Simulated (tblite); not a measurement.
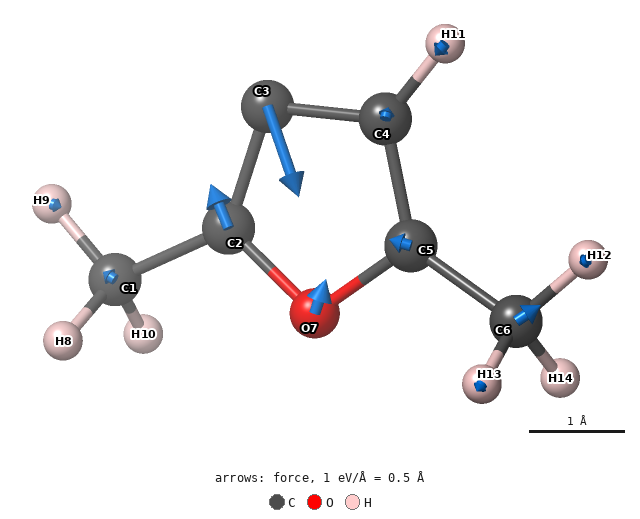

Starting geometry of C$_{6}$H$_{7}$O (multiplicity 2) with the computed forces as blue arrows. A ball-and-stick model, seen at a tilt.

Level of theory: GFN2-xTB geometry optimisation, gas phase in tblite 0.8.0. 

**What follows when this structure is relaxed?**

It isn't relaxed: the largest force vector, on C3, is 2.07 eV/Å. The final displacements follow the starting forces only in part (cosine between the two patterns 0.34). Over 20 geometry steps the energy falls by 7.56 kJ/mol. The atom that moves furthest after the best rigid fit is C3 (0.073 Å). By element the largest moves are C 0.073 Å, H 0.062 Å, O 0.017 Å. Among the contacts that change: C2–C3 1.378 → 1.351 Å, C3–C4 1.426 → 1.408 Å, C4–H11 1.081 → 1.069 Å, C2–O7 1.355 → 1.367 Å. Among the angles between lasting bonds that change: C2–C3–C4 105.5° → 109.4°, C3–C2–O7 110.9° → 107.8°, C4–C5–C6 133.8° → 131.3°.

Timing: the GFN2-xTB geometry optimisation behind this (14 atoms in its input) took 0.1 s of wall time on one thread of Arm Neoverse V1, with a peak memory of 0.16 GiB. The host was shared with other jobs, which can slow a run.
